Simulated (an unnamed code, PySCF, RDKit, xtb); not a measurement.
# Which structure has the formula C2H4Ga2?, part 3 of 3

Only the formula C2H4Ga2 is given. Aim: find the structure of lowest free energy at 600 K, then its properties.

xtb, the unnamed code and PySCF; isolated molecules. The steps go on from the part before.

**14. Density, orbitals and dipole (PBE0/def2-TZVPD)**

Input file input.yaml:

```yaml
basis:
  gaussian: {orbitals: def2-TZVPD}
crystal:
  periodic: [false, false, false]
  atoms:
    - symbol: C
      position_ang: [-0.150416, 1.613031, 1.127196]
    - symbol: C
      position_ang: [-0.601156, 0.158197, 0.911790]
    - symbol: Ga
      position_ang: [-2.572625, 0.875542, 1.072278]
    - symbol: Ga
      position_ang: [1.821083, 0.895430, 0.968330]
    - symbol: H
      position_ang: [-0.375638, 2.048467, 2.124310]
    - symbol: H
      position_ang: [-0.419055, 2.328843, 0.320996]
    - symbol: H
      position_ang: [-0.376452, -0.276979, -0.085529]
    - symbol: H
      position_ang: [-0.332020, -0.557802, 1.717694]
hamiltonian: {xc: pbe0}
output: {forces: true, orbitals: {seedname: orbitals}}
```

Launch:

```console
$ dft run input.yaml --threads 2 --pin off --max-ram 4350MiB --events-out events.jsonl --progress --plain --runs-dir runs
```

What it wrote (excerpt; [...] marks lines left out):

```text
Warning: RAYON_NUM_THREADS=2 ignored (pool sized by the plan → 2); use --threads N
Functional definition: PBE0
  name "PBE0"
[...]
1400 factors; their error is unknown
[...]
mean field -106878.50215670 eV, -3927.7125094080 hartree, gradient 5.3e-5 eV, S^2 0.000000; 0 other end points of the search recorded, 0 dependent functions left out
[...]
reference -106878.50219437 eV, -3927.7125107923 hartree; 39, 39 occupied and 179, 179 virtual orbitals, 1400 factors
[...]
Atom 3 at     1.821083     0.895430     0.968330 Å, force    -0.348400     0.078976     0.020494 eV/Å
Atom 4 at    -0.375638     2.048467     2.124310 Å, force     0.053269    -0.236345    -0.487114 eV/Å
Atom 5 at    -0.419055     2.328843     0.320996 Å, force     0.074394    -0.372626     0.389423 eV/Å
Atom 6 at    -0.376452    -0.276979    -0.085529 Å, force    -0.053041     0.236246     0.487304 eV/Å
Atom 7 at    -0.332020    -0.557802     1.717694 Å, force    -0.074612     0.372734    -0.389276 eV/Å
Dipole moment:    -0.000017     0.000020    -0.000129 e Å
```

It took 7.8 s on 2 threads of Intel Xeon 6975P-C (Granite Rapids), shared host; peak memory 0.72 GiB.

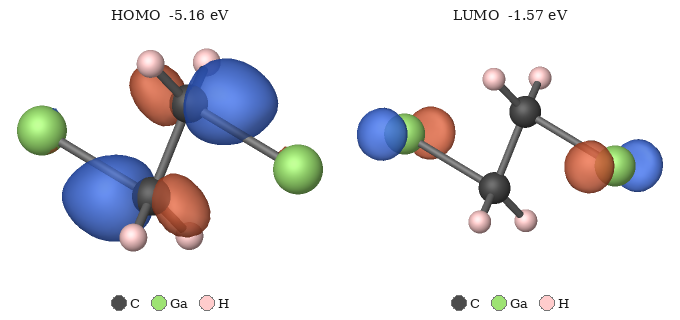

Frontier orbitals of this run, surfaces at ±0.2 Å^-3/2.

**15. Frequencies after a tight-binding relaxation (GFN2-xTB)**

Input file start.xyz:

```xyz
8
c396a
C     -0.150416     1.613031     1.127196
C     -0.601156     0.158197     0.911790
Ga    -2.572625     0.875542     1.072278
Ga     1.821083     0.895430     0.968330
H     -0.375638     2.048467     2.124310
H     -0.419055     2.328843     0.320996
H     -0.376452    -0.276979    -0.085529
H     -0.332020    -0.557802     1.717694
```

Launch:

```console
$ xtb start.xyz --gfn 2 --ohess tight
```

What it wrote (excerpt; [...] marks lines left out):

```text
[...]
         ::                     SUMMARY                     ::
         :::::::::::::::::::::::::::::::::::::::::::::::::::::
         :: total energy              -8.660111456770 Eh    ::
         :: gradient norm              0.000041024000 Eh/a0 ::
         :: HOMO-LUMO gap              3.206914457638 eV    ::
         ::.................................................::
         :: SCC energy                -8.732368552783 Eh    ::
         :: -> isotropic ES            0.018141866618 Eh    ::
         :: -> anisotropic ES          0.002751418282 Eh    ::
         :: -> anisotropic XC          0.002448959145 Eh    ::
         :: -> dispersion             -0.005795118026 Eh    ::
         :: repulsion energy           0.072257096013 Eh    ::
         :: add. restraining           0.000000000000 Eh    ::
         :: total charge              -0.000000000000 e     ::
         :::::::::::::::::::::::::::::::::::::::::::::::::::::
[...]
          | TOTAL ENERGY               -8.660111456770 Eh   |
          | TOTAL ENTHALPY             -8.605104846407 Eh   |
          | TOTAL FREE ENERGY          -8.643170718279 Eh   |
          | GRADIENT NORM               0.000041020370 Eh/α |
[...]
```

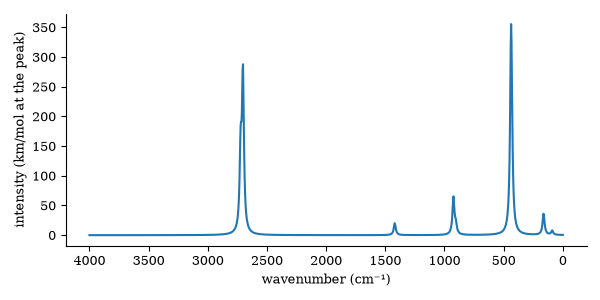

Harmonic infrared spectrum, unscaled, lines broadened by 10 cm⁻¹.

**16. Electronic excitations (TD-CAM-B3LYP/def2-SVPD)**

An in-house driver calls PySCF's response routines at TD-CAM-B3LYP/def2-SVPD; it has no typed input.

What it wrote:

```text
coarse grid: 35080 points
cycle   1  E = -3927.8538994121  dE = -8.871e-01  |g| = 6.217e-01  |ddm| = 3.127e+00
cycle   2  E = -3927.8198674210  dE =  3.403e-02  |g| = 7.467e-01  |ddm| = 1.406e+00
cycle   3  E = -3927.9217032658  dE = -1.018e-01  |g| = 4.424e-02  |ddm| = 7.382e-01
cycle   4  E = -3927.9221439471  dE = -4.407e-04  |g| = 2.854e-02  |ddm| = 1.053e-01
cycle   5  E = -3927.9223379293  dE = -1.940e-04  |g| = 3.530e-03  |ddm| = 3.663e-02
cycle   6  E = -3927.9223462195  dE = -8.290e-06  |g| = 8.379e-04  |ddm| = 1.329e-02
final grid: 70488 points
cycle   7  E = -3927.9223313958  dE = -1.163e-06  |g| = 3.523e-04  |ddm| = 6.188e-03
cycle   8  E = -3927.9223316059  dE = -2.101e-07  |g| = 2.422e-04  |ddm| = 2.105e-03
cycle   9  E = -3927.9223316433  dE = -3.736e-08  |g| = 1.377e-04  |ddm| = 8.268e-04
cycle  10  E = -3927.9223316640  dE = -2.069e-08  |g| = 3.344e-05  |ddm| = 8.352e-04
cycle  11  E = -3927.9223316646  dE = -6.494e-10  |g| = 3.169e-06  |ddm| = 1.323e-04
converged SCF energy = -3927.9223316646

Static polarisability (au): isotropic 114.890, principal 80.820 84.721 179.131

Singlet excitations
state   eV       nm        f      main configurations
  1   2.5232    491.4   0.00000   H->L 0.96
  2   2.9889    414.8   0.04174   H->L+2 0.85, H-1->L 0.14
  3   3.4907    355.2   0.12773   H->L+1 0.89, H-1->L+3 0.09
  4   3.7541    330.3   0.00000   H->L+3 0.81, H-1->L+1 0.11
  5   3.9374    314.9   0.05206   H-1->L 0.84, H->L+2 0.14
  6   4.3506    285.0   0.00000   H-1->L+1 0.82
  7   4.4489    278.7   0.00000   H-1->L+2 0.94
  8   4.6249    268.1   0.00000   H->L+4 0.84

Triplet excitations (Tamm-Dancoff, eV): 2.0642 2.3407 2.6290
```

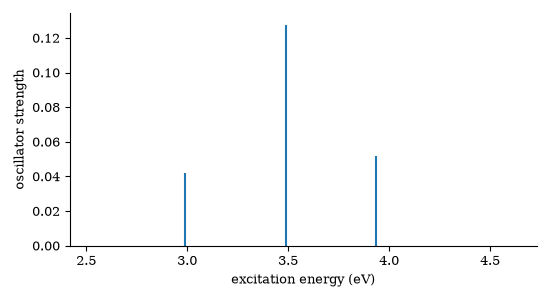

Vertical excitations as sticks.

The roots found:

| excited state | energy (eV) | strength |
| --- | --- | --- |
| 1 | 2.523 | 0.0000 |
| 2 | 2.989 | 0.0417 |
| 3 | 3.491 | 0.1277 |
| 4 | 3.754 | 0.0000 |
| 5 | 3.937 | 0.0521 |
| 6 | 4.351 | 0.0000 |
| 7 | 4.449 | 0.0000 |
| 8 | 4.625 | 0.0000 |

**17. NMR shieldings (GIAO PBE0/pcSseg-1)**

An in-house driver calls PySCF's response routines at GIAO PBE0/pcSseg-1; it has no typed input.

What it wrote:

```text
coarse grid: 35080 points
cycle   1  E = -3927.1222987207  dE = -9.869e-01  |g| = 1.261e+00  |ddm| = 2.777e+00
cycle   2  E = -3926.9406548379  dE =  1.816e-01  |g| = 1.513e+00  |ddm| = 1.675e+00
cycle   3  E = -3927.2521888978  dE = -3.115e-01  |g| = 2.239e-01  |ddm| = 1.219e+00
cycle   4  E = -3927.2651603956  dE = -1.297e-02  |g| = 8.752e-02  |ddm| = 2.949e-01
cycle   5  E = -3927.2666773374  dE = -1.517e-03  |g| = 5.351e-03  |ddm| = 7.096e-02
cycle   6  E = -3927.2666827944  dE = -5.457e-06  |g| = 9.837e-04  |ddm| = 7.429e-03
final grid: 70488 points
cycle   7  E = -3927.2666740661  dE = -2.498e-07  |g| = 6.426e-04  |ddm| = 2.955e-03
cycle   8  E = -3927.2666741148  dE = -4.865e-08  |g| = 6.089e-04  |ddm| = 1.515e-03
cycle   9  E = -3927.2666741780  dE = -6.317e-08  |g| = 1.309e-04  |ddm| = 6.355e-04
cycle  10  E = -3927.2666741813  dE = -3.321e-09  |g| = 2.449e-05  |ddm| = 1.295e-04
cycle  11  E = -3927.2666741814  dE = -1.646e-10  |g| = 5.870e-06  |ddm| = 3.210e-05
converged SCF energy = -3927.2666741814

GIAO shielding tensors (ppm)
atom      isotropic    diamagn.    paramagn.     s11        s22        s33       span
  0 C      170.982     256.802     -85.820    148.957    167.919    196.070     47.113
  1 C      170.982     255.075     -84.093    148.956    167.919    196.070     47.114
  2 Ga    1290.440    2636.542   -1346.102    509.816   1232.770   2128.734   1618.918
  3 Ga    1290.441    2636.574   -1346.133    509.815   1232.783   2128.726   1618.911
  4 H       31.267      29.832       1.434     25.549     28.062     40.190     14.641
  5 H       31.268      30.389       0.879     25.552     28.056     40.196     14.644
  6 H       31.268      31.337      -0.069     25.552     28.056     40.196     14.644
  7 H       31.267      30.781       0.486     25.549     28.062     40.190     14.642
```

Isotropic shieldings (absolute, not shifts):

| atoms | shielding (ppm) |
| --- | --- |
| C1 | 171.0 |
| C2 | 171.0 |
| Ga3 | 1290.4 |
| Ga4 | 1290.4 |
| H5 | 31.27 |
| H6 | 31.27 |
| H7 | 31.27 |
| H8 | 31.27 |

**18. The cation at the same geometry (PBE0/def2-TZVPD)**

input.yaml, as its differences from that of step 14:

```diff
@@ -1,3 +1 @@
-basis:
-  gaussian: {orbitals: def2-TZVPD}
 crystal:
@@ -21,3 +19,6 @@
       position_ang: [-0.332020, -0.557802, 1.717694]
+basis:
+  gaussian: {orbitals: def2-TZVPD}
+magnetization: {spin_polarized: true, initial_magnetization: 1}
 hamiltonian: {xc: pbe0}
-output: {forces: true, orbitals: {seedname: orbitals}}
+total_charge: 1
```

Launch:

```console
$ dft run input.yaml --threads 2 --pin off --max-ram 4350MiB --events-out events.jsonl --progress --plain --runs-dir runs
```

What it wrote (excerpt; [...] marks lines left out):

```text
Warning: RAYON_NUM_THREADS=2 ignored (pool sized by the plan → 2); use --threads N
Functional definition: PBE0
  name "PBE0"
[...]
1400 factors; their error is unknown
[...]
mean field -106871.66070898 eV, -3927.4610908414 hartree, gradient 2.2e-5 eV, S^2 0.769851; 2 other end points of the search recorded, 0 dependent functions left out
reference -106871.66073989 eV, -3927.4610919775 hartree; 39, 38 occupied and 179, 180 virtual orbitals, 1400 factors
Total energy: -106871.66073989 eV, -3927.4610919775 hartree
```

It took 16 s on 2 threads of Intel Xeon 6975P-C (Granite Rapids), shared host; peak memory 0.97 GiB.

Difference from the parent: 6.84 eV.

**19. The anion at the same geometry (PBE0/def2-TZVPD)**

input.yaml, as its differences from that of step 18:

```diff
@@ -20,5 +20,11 @@
 basis:
-  gaussian: {orbitals: def2-TZVPD}
-magnetization: {spin_polarized: true, initial_magnetization: 1}
-hamiltonian: {xc: pbe0}
-total_charge: 1
+  gaussian:
+    orbitals: def2-TZVPD
+total_charge: -1
+magnetization:
+  spin_polarized: true
+  initial_magnetization: 1
+hamiltonian:
+  xc: {name: PBE0}
+scf:
+  lower_state_search: off
```

Launch:

```console
$ dft run input.yaml --threads 2 --pin off --max-ram 4350MiB --events-out events.jsonl --progress --plain --runs-dir runs
```

What it wrote (excerpt; [...] marks lines left out):

```text
Warning: RAYON_NUM_THREADS=2 ignored (pool sized by the plan → 2); use --threads N
Functional definition: PBE0
  name "PBE0"
[...]
1400 factors; their error is unknown
[...]
mean field -106878.70564747 eV, -3927.7199875558 hartree, gradient 6.2e-6 eV, S^2 0.754558; 0 other end points of the search recorded, 0 dependent functions left out
reference -106878.70568707 eV, -3927.7199890112 hartree; 40, 39 occupied and 178, 179 virtual orbitals, 1400 factors
Total energy: -106878.70568707 eV, -3927.7199890112 hartree
Checks for a lower state left out: stability, starts, cluster_reference, orbital_swaps, neighbouring_geometries, increment
```

It took 7.2 s on 2 threads of Intel Xeon 6975P-C (Granite Rapids), shared host; peak memory 0.82 GiB.

Parent less the species with the added electron: 0.20 eV.

**20. The triplet at the same geometry (PBE0/def2-TZVPD)**

Input file input.yaml:

```yaml
crystal:
  periodic: [false, false, false]
  atoms:
    - {symbol: C, position_ang: [-0.150416, 1.613031, 1.127196]}
    - {symbol: C, position_ang: [-0.601156, 0.158197, 0.911790]}
    - {symbol: Ga, position_ang: [-2.572625, 0.875542, 1.072278]}
    - {symbol: Ga, position_ang: [1.821083, 0.895430, 0.968330]}
    - {symbol: H, position_ang: [-0.375638, 2.048467, 2.124310]}
    - {symbol: H, position_ang: [-0.419055, 2.328843, 0.320996]}
    - {symbol: H, position_ang: [-0.376452, -0.276979, -0.085529]}
    - {symbol: H, position_ang: [-0.332020, -0.557802, 1.717694]}
basis:
  gaussian:
    orbitals: def2-TZVPD
magnetization:
  spin_polarized: true
  initial_magnetization: 2
hamiltonian:
  xc: {name: PBE0}
```

Launch:

```console
$ dft run input.yaml --threads 2 --pin off --max-ram 4350MiB --events-out events.jsonl --progress --plain --runs-dir runs
```

What it wrote (excerpt; [...] marks lines left out):

```text
Warning: RAYON_NUM_THREADS=2 ignored (pool sized by the plan → 2); use --threads N
Functional definition: PBE0
  name "PBE0"
[...]
1400 factors; their error is unknown
[...]
mean field -106876.47404995 eV, -3927.6379778595 hartree, gradient 3.8e-6 eV, S^2 2.023136; 8 other end points of the search recorded, 0 dependent functions left out
reference -106876.47408533 eV, -3927.6379791599 hartree; 40, 38 occupied and 178, 180 virtual orbitals, 1400 factors
Total energy: -106876.47408533 eV, -3927.6379791599 hartree
```

It took 40 s on 2 threads of Intel Xeon 6975P-C (Granite Rapids), shared host; peak memory 1.4 GiB.

It lies 2.03 eV above the singlet.

**21. What came out**

The summary covers parts 1 to 3.

| quantity | value |
| --- | --- |
| lowest structure found | [Ga][CH2][CH2][Ga] ‡, singlet, C2h |
| next finalist | [CH2]1[Ga][CH2][Ga]1 ‡, singlet, 4.2 kcal/mol higher in G |
| share at equilibrium, among the finalists | 97.2 % |
| funnel | 101 starts, 70 minima at GFN2-xTB, 12 screening runs, 5 rescued, 4 relaxed, 3 ranked |
| harmonic wavenumbers, lowest and highest (PBE-D3(BJ)/def2-SVP) | 69 and 3060 cm⁻¹ |
| rotational constants, same geometry | 0.7225, 0.02486, 0.02427 cm⁻¹ |
| dipole moment (PBE0/def2-TZVPD) | 0.00 D |
| HOMO energy (PBE0/def2-TZVPD) | -5.16 eV |
| LUMO energy (PBE0/def2-TZVPD) | -1.57 eV |
| HOMO–LUMO gap (PBE0/def2-TZVPD) | 3.59 eV |
| lowest excitation (TD-CAM-B3LYP/def2-SVPD) | 2.52 eV (f = 0.000) |
| strongest of the states computed, same level | 3.49 eV (f = 0.128) |
| lowest triplet excitation, same level, Tamm-Dancoff | 2.06 eV |
| vertical ionisation energy | 6.84 eV |
| vertical electron affinity | 0.20 eV |
| vertical triplet less singlet | +2.03 eV |

**Reading.** `[Ga][CH2][CH2][Ga]` ‡ comes out lowest. The margin of 4.2 kcal/mol over the next finalist is beyond the usual error of the last level; it says nothing of structures that weren't ranked. r2SCAN-D4/def2-SVP, PBE-D3(BJ)/def2-SVP, HF/def2-SVP and MP2/def2-SVP already put its bonding pattern lowest among the structures in one piece. One minimum inside the window was never screened. Lowest found is not proven lowest: the search is finite, and each finalist counts with one conformer. Patterns outside the rules of the enumeration were met only by chance. The lowest isomer need not be the one that is made and kept in a bottle, which depends on barriers.

‡ marks the bonded skeleton alone, with all bonds drawn single: no Lewis structure was assigned that passes a check against the bond lengths.
